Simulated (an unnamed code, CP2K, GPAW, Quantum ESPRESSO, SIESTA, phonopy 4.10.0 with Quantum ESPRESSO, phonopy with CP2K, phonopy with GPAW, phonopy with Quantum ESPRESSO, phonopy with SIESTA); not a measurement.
# LaInSe3 (Pm-3m): frozen phonons in the unit cell

Wanted: relaxed cell and Γ modes of LaInSe3 (Pm-3m), from more than one program.

Program: Quantum ESPRESSO 7.5. Level of theory: DFT PBEsol, plane waves, GBRV ultrasoft pseudopotentials (first level). Results are calculated unless marked as measured.

The structure was built from a prototype and need not be the compound's stable phase.

**1. Starting point**

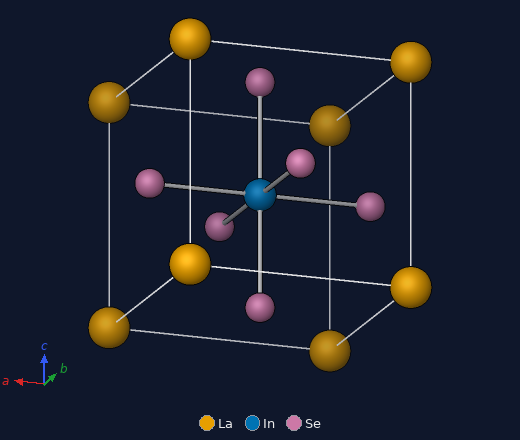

The cell as given, from a free direction (lanthanum orange, indium blue, selenium pink). Some periodic images of atoms are drawn too.

**2. A first look**

A cheap run with smearing and empty bands tells whether the crystal has a gap, which sets the smearing width and the k meshes later on.

This step: DFT PBEsol, scalar-relativistic, plane waves, PAW; PAW set soft_1 (unnamed code).

input.yaml reads:

```yaml
crystal:
  lattice:
    - [5.3932, 0.0, 0.0]
    - [0.0, 5.3932, 0.0]
    - [0.0, 0.0, 5.3932]
  atoms:
    - { symbol: La, position: [0.0, 0.0, 0.0] }
    - { symbol: In, position: [0.5, 0.5, 0.5] }
    - { symbol: Se, position: [0.5, 0.5, 0.0] }
    - { symbol: Se, position: [0.5, 0.0, 0.5] }
    - { symbol: Se, position: [0.0, 0.5, 0.5] }
kpoints:
  mp_grid: { grid: [4, 4, 4] }
hamiltonian:
  xc: pbesol
  pseudopotentials: { kind: paw, paw: { folder: soft_1 }, xc_functional: pbe }
scf:
  occupations: { method: gaussian, width: 0.1 }
output:
  forces: true
  stress: true
  eigenvalues: true
```

Run with:

```bash
$ dft run input.yaml --threads 4 --pin off --max-ram 9216MiB --backend cpu --events-out ev --progress --plain --runs-dir out
```

Numbers of over 12 decimals in the logs are rounded to 6 here.

What it wrote:

```text
Engine: dft, aarch64-unknown-linux-gnu
Pseudopotentials: kind: paw
Pseudopotential: La, paw, valence charge 11, recommended cutoff 420 eV (normal), soft_1/La.paw
Pseudopotential: In, paw, valence charge 13, recommended cutoff 420 eV (normal), soft_1/In.paw
Pseudopotential: Se, paw, valence charge 16, recommended cutoff 420 eV (normal), soft_1/Se.paw
Functional definition: PBEsol
  exchange = pbesol_x
  correlation = pbesol_c
Crystal: 5 atoms, lattice volume = 156.870 Å³
Basis set: ecut = 420 eV, 3071 PW (Γ), exchange–correlation on 80×80×80 points (8 copies of the dense FFT grid, shifted against one another)
Bands: 44, of which v1, the nominal top of the filled ones, is band 36 counted from 1 (35 counted from 0)
Symmetry: 48 space group operations
Space group: Pm-3m (ITA 221), of the structure as read, at distance tolerance 5.4e-5 Å
k-points: 10 of 64
[...]
--- Forces (eV/Å), atoms counted from 1 ---
  atom   1  La    -0.00000000     0.00000000     0.00000000
  atom   2  In     0.00000000     0.00000000     0.00000000
  atom   3  Se     0.00000000    -0.00000000     0.00000000
  atom   4  Se    -0.00000000    -0.00000000    -0.00000000
  atom   5  Se     0.00000000     0.00000000    -0.00000000
  max |Σ_I F_I| component: 5.77e-29 eV/Å
--- Stress (GPa, compression-positive) ---
       -6.505677       0.000000       0.000000
        0.000000      -6.505677       0.000000
        0.000000       0.000000      -6.505677
  P = ⅓ Tr σ = -6.5057 GPa (-65.057 kbar)
--- Band table (eV; the first three rows and the last of 10) ---
  k-point 0: bands = [... 32 lower, 6.1006, 6.1006, 6.5543, 6.5543, 6.5543, 7.8229, 7.8620, 7.8620, ... 4 higher]
  k-point 1: bands = [... 32 lower, 5.8475, 5.8475, 6.3360, 6.3360, 7.2592, 7.8082, 7.8154, 7.8297, ... 4 higher]
  k-point 2: bands = [... 32 lower, 5.6453, 5.6453, 6.1186, 6.1186, 7.7745, 7.8085, 7.8103, 7.8176, ... 4 higher]
  k-point 9: bands = [... 32 lower, 6.8895, 7.1304, 7.1304, 7.1304, 7.8033, 7.8033, 7.8033, 7.8292, ... 4 higher]
[key lines of the parts left out:]
SCF converged after 14 iterations
Free energy (F): -27962.880096 eV
Fermi energy:    7.181174 eV
```

The job ended after 2.8 s (4 threads of Arm Neoverse V1, shared host; peak memory 0.53 GiB).

Numbers from this step:

```
pressure          : -6.506 GPa
volume per atom   : 31.37 Å³
gap on the k-mesh : 0 eV
```

No gap opens on this mesh, so smearing is kept; the start stands at -6.5 GPa.

**3. The level's own cell, Quantum ESPRESSO PBEsol**

A level has its own equilibrium cell, which is sought here; levels that aren't relaxed below take the first one's cell. Plane waves with GBRV ultrasoft potentials: the basis doesn't move with the atoms and converges with the cutoff.

This step: DFT PBEsol, plane waves, GBRV ultrasoft pseudopotentials (Quantum ESPRESSO 7.5).

relax.py reads:

```python
import os
import numpy as np
from ase.io import read, write
from ase.calculators.espresso import Espresso, EspressoProfile
from ase.constraints import FixSymmetry
from ase.optimize import BFGS
from ase.filters import FrechetCellFilter

def calculator(label):
    return Espresso(profile=EspressoProfile(command='mpirun -n 4 pw.x -nk 4', pseudo_dir=os.path.abspath('pseudo')), directory=label,
                    pseudopotentials={'La': 'La.upf', 'In': 'In.upf', 'Se': 'Se.upf'}, kpts=(8, 8, 8),
                    input_data=dict(ecutwfc=54.0, ecutrho=324.0, occupations='smearing', smearing='fd', degauss=0.00735, conv_thr=1e-10,
                                    mixing_beta=0.7, electron_maxstep=200, tprnfor=True, tstress=True, disk_io='none'))

atoms = read('POSCAR')
atoms.set_constraint(FixSymmetry(atoms, symprec=1e-3))
atoms.calc = calculator('relax')
opt = BFGS(FrechetCellFilter(atoms), trajectory='relax.traj')
if not opt.run(fmax=0.002, steps=80):
    raise RuntimeError('relaxation not converged')
print('cell', atoms.cell.cellpar().round(4), 'volume per atom', round(atoms.get_volume() / len(atoms), 4))
```

POSCAR reads:

```
La In Se
 1.0000000000000000
     5.3932000000000002    0.0000000000000000    0.0000000000000000
     0.0000000000000000    5.3932000000000002    0.0000000000000000
     0.0000000000000000    0.0000000000000000    5.3932000000000002
 La  In  Se 
   1   1   3
Direct
  0.0000000000000000  0.0000000000000000  0.0000000000000000
  0.5000000000000000  0.5000000000000000  0.5000000000000000
  0.5000000000000000  0.5000000000000000  0.0000000000000000
  0.5000000000000000  0.0000000000000000  0.5000000000000000
  0.0000000000000000  0.5000000000000000  0.5000000000000000
```

Run with:

```bash
$ python relax.py
```

What it wrote:

```text
[clock times left out]
Step          Energy          fmax
BFGS:    0    -4973.324236        1.280841
BFGS:    1    -4973.392151        1.198932
BFGS:    2    -4973.802194        0.114624
BFGS:    3    -4973.804976        0.021533
BFGS:    4    -4973.805109        0.000300
cell [ 5.1445  5.1445  5.1445 90.     90.     90.    ] volume per atom 27.23
```

Step by step:

| step | energy less that of the first step (eV) | volume (Å³) |
| --- | --- | --- |
| 1 | 0.0000 | 156.87 |
| 2 | -0.0679 | 155.16 |
| 3 | -0.4780 | 137.61 |
| 4 | -0.4807 | 135.88 |
| 5 | -0.4809 | 136.15 |

| conventional cell, symmetrised | before | after | change |
| --- | --- | --- | --- |
| a (Å) | 5.393 | 5.144 | -4.6 % |
| b (Å) | 5.393 | 5.144 | -4.6 % |
| c (Å) | 5.393 | 5.144 | -4.6 % |
| volume (Å³/atom) | 31.37 | 27.23 | -13.2 % |

Final coordinates:

```cif
data_structure
_symmetry_space_group_name_H-M 'P 1'
_symmetry_Int_Tables_number 1
_cell_length_a 5.1445
_cell_length_b 5.1445
_cell_length_c 5.1445
_cell_angle_alpha 90.000
_cell_angle_beta 90.000
_cell_angle_gamma 90.000
_cell_volume 136.15
loop_
_atom_site_label
_atom_site_type_symbol
_atom_site_fract_x
_atom_site_fract_y
_atom_site_fract_z
_atom_site_occupancy
La1 La 0.00000 0.00000 0.00000 1
In2 In 0.50000 0.50000 0.50000 1
Se3 Se 0.50000 0.50000 0.00000 1
Se4 Se 0.50000 0.00000 0.50000 1
Se5 Se 0.00000 0.50000 0.50000 1
```

Numbers from this step:

- volume per atom: 27.23 Å³

The cutoff is raised for this step, since the stress converges more slowly than the forces and a low one would shrink the cell.

**4. Displaced cells, Quantum ESPRESSO PBEsol (own cell)**

At the zone centre all cells move alike, so single atoms of the unit cell are moved, by 0.02 Å along the few directions that symmetry leaves unlike.

forces.py reads:

```python
import os
import numpy as np
from ase.io import read, write
from ase.calculators.espresso import Espresso, EspressoProfile
from glob import glob

def calculator(label):
    return Espresso(profile=EspressoProfile(command='mpirun -n 4 pw.x -nk 4', pseudo_dir=os.path.abspath('pseudo')), directory=label,
                    pseudopotentials={'La': 'La.upf', 'In': 'In.upf', 'Se': 'Se.upf'}, kpts=(8, 8, 8),
                    input_data=dict(ecutwfc=40.0, ecutrho=240.0, occupations='smearing', smearing='fd', degauss=0.00735, conv_thr=1e-10,
                                    mixing_beta=0.7, electron_maxstep=200, tprnfor=True, tstress=False, disk_io='none'))

forces = []
for name in sorted(glob('POSCAR-*')):
    atoms = read(name, format='vasp')
    atoms.calc = calculator(name.replace('POSCAR', 'disp'))
    forces.append(atoms.get_forces())
    print(name, 'energy', round(atoms.get_potential_energy(), 6), 'eV  largest force', round(float(abs(forces[-1]).max()), 5), 'eV/A', flush=True)
np.save('forces.npy', np.array(forces))
```

POSCAR reads:

```
La In Se
 1.0000000000000000
     5.1444558999999987    0.0000000000000000    0.0000000000000000
     0.0000000000000000    5.1444558999999987    0.0000000000000000
     0.0000000000000000    0.0000000000000000    5.1444558999999987
 La  In  Se 
   1   1   3
Direct
  0.0000000000000000  0.0000000000000000  0.0000000000000000
  0.5000000000000000  0.5000000000000000  0.5000000000000000
  0.5000000000000000  0.5000000000000000  0.0000000000000000
  0.5000000000000000  0.0000000000000000  0.5000000000000000
  0.0000000000000000  0.5000000000000000  0.5000000000000000
```

displace.py reads:

```python
import phonopy
from phonopy.interface.calculator import read_crystal_structure, write_supercells_with_displacements

cell, info = read_crystal_structure('POSCAR', interface_mode='vasp')
ph = phonopy.Phonopy(cell, supercell_matrix=[1, 1, 1], primitive_matrix='P')
ph.generate_displacements(distance=0.02)
write_supercells_with_displacements('vasp', ph.supercell, ph.supercells_with_displacements)
ph.save('phonopy_disp.yaml')
print(len(ph.supercells_with_displacements), 'displaced supercells of', len(ph.supercell), 'atoms')
```

Run with:

```bash
$ python displace.py
$ python forces.py
```

What it wrote:

```text
POSCAR-001 energy -4973.750592 eV  largest force 0.04885 eV/A
POSCAR-002 energy -4973.748395 eV  largest force 0.22113 eV/A
POSCAR-003 energy -4973.748879 eV  largest force 0.19898 eV/A
```

The largest force components lie between 0.049 and 0.22 eV/Å. The forces are taken at 40 Ry, well under the cutoff of the relaxation, so they carry a larger basis error.

**5. Force constants by phonopy, Quantum ESPRESSO PBEsol (own cell)**

Forces over shifts give the constants, symmetry fills in the rest, and the drift of the forces is removed so that the acoustic modes vanish at Γ.

phonons.py reads:

```python
import numpy as np
import phonopy

ph = phonopy.load('phonopy_disp.yaml', produce_fc=False, is_nac=False)
f = np.load('forces.npy')
ph.forces = f - f.mean(axis=1, keepdims=True)
ph.produce_force_constants()
ph.symmetrize_force_constants()
ph.run_qpoints([[0, 0, 0]])
print('THz', np.round(ph.qpoints.frequencies[0], 3))
ph.set_irreps([0, 0, 0], degeneracy_tolerance=0.05)
ph.show_irreps()
```

Run with:

```bash
$ python phonons.py
```

What it wrote:

```text
THz [-3.104 -3.104 -3.104 -2.656 -2.656 -2.656 -0.35  -0.35  -0.35  -0.
  0.     0.     7.932  7.932  7.932]

-------------------------------
  Irreducible representations
-------------------------------
q-point: [0. 0. 0.]
Point group: m-3m
Point group at q-point: m-3m

Original rotation matrices:

     1         2         3         4         5         6
 --------  --------  --------  --------  --------  --------
  1  0  0  -1  0  0   0 -1  0   0  1  0  -1  0  0   1  0  0
  0  1  0   0 -1  0   1  0  0  -1  0  0   0 -1  0   0  1  0
  0  0  1   0  0 -1   0  0  1   0  0 -1   0  0  1   0  0 -1

     7         8         9        10        11        12
 --------  --------  --------  --------  --------  --------
  0  1  0   0 -1  0   1  0  0  -1  0  0   0 -1  0   0  1  0
 -1  0  0   1  0  0   0 -1  0   0  1  0  -1  0  0   1  0  0
  0  0  1   0  0 -1   0  0 -1   0  0  1   0  0 -1   0  0  1

    13        14        15        16        17        18
 --------  --------  --------  --------  --------  --------
 -1  0  0   1  0  0   0  1  0   0 -1  0   0  0  1   0  0 -1
  0  1  0   0 -1  0   1  0  0  -1  0  0   1  0  0  -1  0  0
  0  0 -1   0  0  1   0  0 -1   0  0  1   0  1  0   0 -1  0

    19        20        21        22        23        24
 --------  --------  --------  --------  --------  --------
  0  0  1   0  0 -1   0  0  1   0  0 -1   0  0  1   0  0 -1
  0 -1  0   0  1  0  -1  0  0   1  0  0   0  1  0   0 -1  0
  1  0  0  -1  0  0   0 -1  0   0  1  0  -1  0  0   1  0  0

    25        26        27        28        29        30
 --------  --------  --------  --------  --------  --------
  0  0 -1   0  0  1   0  0 -1   0  0  1   0  0 -1   0  0  1
  1  0  0  -1  0  0   0 -1  0   0  1  0  -1  0  0   1  0  0
  0 -1  0   0  1  0  -1  0  0   1  0  0   0  1  0   0 -1  0

    31        32        33        34        35        36
 --------  --------  --------  --------  --------  --------
  0  0 -1   0  0  1   0  1  0   0 -1  0   1  0  0  -1  0  0
[...]
37        38        39        40        41        42
 --------  --------  --------  --------  --------  --------
[...]
43        44        45        46        47        48
 --------  --------  --------  --------  --------  --------
[...]
Transformation matrix:

 1.000  0.000  0.000
 0.000  1.000  0.000
 0.000  0.000  1.000

Rotation matrices after transformation matrix:

     E         i        C4        S4       C4^2       sgh
 --------  --------  --------  --------  --------  --------
[...]
C4        S4       C4^2       sgh       C2        sgd
 --------  --------  --------  --------  --------  --------
[...]
C4^2       sgh       C2        sgd       C3        S6
 --------  --------  --------  --------  --------  --------
[...]
C2        sgd       C3        S6        C4        S4
 --------  --------  --------  --------  --------  --------
[...]
C3        S6        C2        sgd       C3        S6
 --------  --------  --------  --------  --------  --------
[...]
C4        S4        C3        S6        C4        S4
 --------  --------  --------  --------  --------  --------
[...]
0  1  0   0 -1  0   0  0  1   0  0 -1   0  0  1   0  0 -1
  1  0  0  -1  0  0   1  0  0  -1  0  0   0 -1  0   0  1  0

    C3        S6        C2        sgd       C3        S6
 --------  --------  --------  --------  --------  --------
  0 -1  0   0  1  0  -1  0  0   1  0  0   0 -1  0   0  1  0
  0  0  1   0  0 -1   0  0  1   0  0 -1   0  0 -1   0  0  1
 -1  0  0   1  0  0   0  1  0   0 -1  0   1  0  0  -1  0  0

    C2        sgd       C3        S6        C4        S4
 --------  --------  --------  --------  --------  --------
 -1  0  0   1  0  0   0  1  0   0 -1  0   1  0  0  -1  0  0
  0  0 -1   0  0  1   0  0 -1   0  0  1   0  0 -1   0  0  1
  0 -1  0   0  1  0  -1  0  0   1  0  0   0  1  0   0 -1  0

Character table:

  1 (  -3.104): T1u
    ( 3,   0.0) ( 3, 180.0) ( 1,   0.0) ( 1, 180.0) ( 1, 180.0) ( 1,   0.0)
    ( 1,   0.0) ( 1, 180.0) ( 1, 180.0) ( 1,   0.0) ( 1, 180.0) ( 1,   0.0)
    ( 1, 180.0) ( 1,   0.0) ( 1, 180.0) ( 1,   0.0) ( 0,   0.0) ( 0,   0.0)
    ( 1, 180.0) ( 1,   0.0) ( 0,   0.0) ( 0,   0.0) ( 1,   0.0) ( 1, 180.0)
    ( 0,   0.0) ( 0,   0.0) ( 1, 180.0) ( 1,   0.0) ( 0,   0.0) ( 0,   0.0)
    ( 1,   0.0) ( 1, 180.0) ( 0,   0.0) ( 0,   0.0) ( 1,   0.0) ( 1, 180.0)
    ( 0,   0.0) ( 0,   0.0) ( 1, 180.0) ( 1,   0.0) ( 0,   0.0) ( 0,   0.0)
    ( 1, 180.0) ( 1,   0.0) ( 0,   0.0) ( 0,   0.0) ( 1,   0.0) ( 1, 180.0)

  4 (  -2.656): T2u
    ( 3,   0.0) ( 3, 180.0) ( 1, 180.0) ( 1,   0.0) ( 1, 180.0) ( 1,   0.0)
    ( 1, 180.0) ( 1,   0.0) ( 1, 180.0) ( 1,   0.0) ( 1,   0.0) ( 1, 180.0)
    ( 1, 180.0) ( 1,   0.0) ( 1,   0.0) ( 1, 180.0) ( 0,   0.0) ( 0,   0.0)
    ( 1,   0.0) ( 1, 180.0) ( 0,   0.0) ( 0,   0.0) ( 1, 180.0) ( 1,   0.0)
    ( 0,   0.0) ( 0,   0.0) ( 1,   0.0) ( 1, 180.0) ( 0,   0.0) ( 0,   0.0)
    ( 1, 180.0) ( 1,   0.0) ( 0,   0.0) ( 0,   0.0) ( 1, 180.0) ( 1,   0.0)
    ( 0,   0.0) ( 0,   0.0) ( 1,   0.0) ( 1, 180.0) ( 0,   0.0) ( 0,   0.0)
    ( 1,   0.0) ( 1, 180.0) ( 0,   0.0) ( 0,   0.0) ( 1, 180.0) ( 1,   0.0)

  7 (  -0.350): T1u
[...]
10 (  -0.000): T1u
[...]
13 (   7.932): T1u
    ( 3,   0.0) ( 3, 180.0) ( 1,   0.0) ( 1, 180.0) ( 1, 180.0) ( 1,   0.0)
    ( 1,   0.0) ( 1, 180.0) ( 1, 180.0) ( 1,   0.0) ( 1, 180.0) ( 1,   0.0)
    ( 1, 180.0) ( 1,   0.0) ( 1, 180.0) ( 1,   0.0) ( 0,   0.0) ( 0,   0.0)
    ( 1, 180.0) ( 1,   0.0) ( 0,   0.0) ( 0,   0.0) ( 1,   0.0) ( 1, 180.0)
    ( 0,   0.0) ( 0,   0.0) ( 1, 180.0) ( 1,   0.0) ( 0,   0.0) ( 0,   0.0)
    ( 1,   0.0) ( 1, 180.0) ( 0,   0.0) ( 0,   0.0) ( 1,   0.0) ( 1, 180.0)
    ( 0,   0.0) ( 0,   0.0) ( 1, 180.0) ( 1,   0.0) ( 0,   0.0) ( 0,   0.0)
    ( 1, 180.0) ( 1,   0.0) ( 0,   0.0) ( 0,   0.0) ( 1,   0.0) ( 1, 180.0)
```

Worked out from the results:

| Item | Value |
| --- | --- |
| highest optical zone-centre mode (no LO-TO term) | 264.6 cm⁻¹ |
| lowest optical zone-centre mode | -103.5 cm⁻¹ |

No LO-TO term; unit eigenvectors of the mass-weighted matrix. The modes at Γ (shares of kinetic energy by element, %) (negative means imaginary):

| mode | frequency (cm⁻¹) | symmetry | La % | In % | Se % |
| --- | --- | --- | --- | --- | --- |
| 1 | -103.5 | T1u | 44 | 2 | 54 |
| 2 | -103.5 | T1u | 44 | 2 | 54 |
| 3 | -103.5 | T1u | 44 | 2 | 54 |
| 4 | -88.6 | T2u | 0 | 0 | 100 |
| 5 | -88.6 | T2u | 0 | 0 | 100 |
| 6 | -88.6 | T2u | 0 | 0 | 100 |
| 7 | -11.7 | T1u | 27 | 45 | 27 |
| 8 | -11.7 | T1u | 27 | 45 | 27 |
| 9 | -11.7 | T1u | 27 | 45 | 27 |
| 10 | 0.0 | T1u | 28 | 23 | 48 |
| 11 | 0.0 | T1u | 28 | 23 | 48 |
| 12 | 0.0 | T1u | 28 | 23 | 48 |
| 13 | 264.6 | T1u | 0 | 29 | 71 |
| 14 | 264.6 | T1u | 0 | 29 | 71 |
| 15 | 264.6 | T1u | 0 | 29 | 71 |

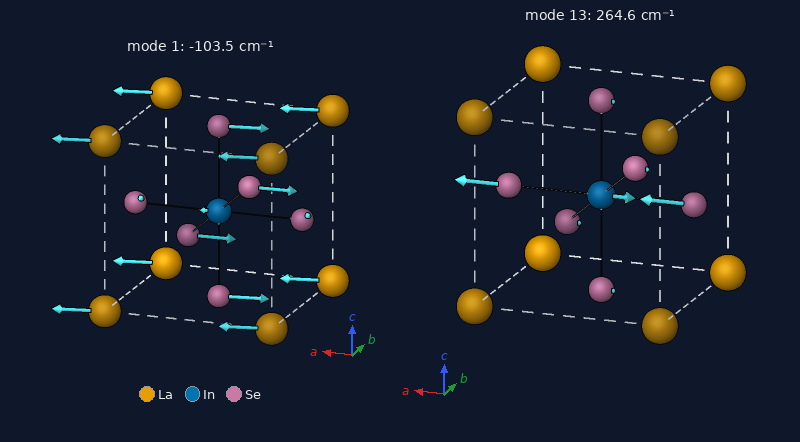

Displacement patterns of modes 1 and 13 at Γ; arrows are exaggerated. Some periodic images of atoms are drawn too.

The lowest optical mode at Γ is imaginary, 104i cm⁻¹.

**6. Relaxing the cell, GPAW LDA**

A level has its own equilibrium cell, which is sought here; levels that aren't relaxed below take the first one's cell. Plane waves don't move with the atoms and converge with the cutoff; the PAW setups add fixed atomic parts.

This step: DFT LDA, scalar-relativistic, plane waves, GPAW PAW setups (GPAW 26.7.0).

relax.py reads:

```python
import os
import numpy as np
from ase.io import read, write
from gpaw import GPAW, PW, FermiDirac
from ase.constraints import FixSymmetry
from ase.optimize import BFGS
from ase.filters import FrechetCellFilter

def calculator(label):
    return GPAW(mode=PW(650), xc='LDA', kpts={'size': (8, 8, 8), 'gamma': True}, occupations=FermiDirac(0.1),
                convergence={'forces': 1e-4, 'density': 1e-7}, maxiter=200, txt=label + '.txt')

atoms = read('POSCAR')
atoms.set_constraint(FixSymmetry(atoms, symprec=1e-3))
atoms.calc = calculator('relax')
opt = BFGS(FrechetCellFilter(atoms), trajectory='relax.traj')
if not opt.run(fmax=0.002, steps=80):
    raise RuntimeError('relaxation not converged')
print('cell', atoms.cell.cellpar().round(4), 'volume per atom', round(atoms.get_volume() / len(atoms), 4))
```

POSCAR is that of step 4.

Run with:

```bash
$ mpirun -n 4 gpaw python relax.py
```

What it wrote:

```text
[clock times left out]
Step          Energy          fmax
BFGS:    0      -25.146205        0.301036
BFGS:    1      -25.149900        0.273741
BFGS:    2      -25.166982        0.010224
BFGS:    3      -25.167009        0.000331
cell [ 5.0975  5.0975  5.0975 90.     90.     90.    ] volume per atom 26.4907
cell [ 5.0975  5.0975  5.0975 90.     90.     90.    ] volume per atom 26.4907
cell [ 5.0975  5.0975  5.0975 90.     90.     90.    ] volume per atom 26.4907
cell [ 5.0975  5.0975  5.0975 90.     90.     90.    ] volume per atom 26.4907
```

Relaxation path:

| step | energy less that of the first step (eV) | volume (Å³) |
| --- | --- | --- |
| 1 | 0.0000 | 136.15 |
| 2 | -0.0037 | 135.80 |
| 3 | -0.0208 | 132.33 |
| 4 | -0.0208 | 132.45 |

| conventional cell, symmetrised | before | after | change |
| --- | --- | --- | --- |
| a (Å) | 5.144 | 5.097 | -0.9 % |
| b (Å) | 5.144 | 5.097 | -0.9 % |
| c (Å) | 5.144 | 5.097 | -0.9 % |
| volume (Å³/atom) | 27.23 | 26.49 | -2.7 % |

The relaxed structure:

```
La In Se
1.0
     5.09747    0.00000    0.00000
     0.00000    5.09747    0.00000
     0.00000    0.00000    5.09747
La In Se
1 1 3
Direct
  0.00000 0.00000 0.00000
  0.50000 0.50000 0.50000
  0.50000 0.50000 0.00000
  0.50000 0.00000 0.50000
  0.00000 0.50000 0.50000
```

Worked out from the results:

| Property | Result |
| --- | --- |
| volume per atom | 26.49 Å³ |

Its volume is 2.7 % below that of the first level. The cutoff is raised for this step, since the stress converges more slowly than the forces and a low one would shrink the cell.

(Part 1 of 3 ends here.)

[Host names and launcher messages were left out of these logs when they were recorded.]

[Logs are printed without paths, hosts, clocks, repeated set-up lines and the standing remarks that a program may print on its own settings, such as how far it seeks lower states.]

[Hosts, paths, dates, database ids (printed as entryN), source tags and the programs' standing remarks are cut or masked in the printed files.]
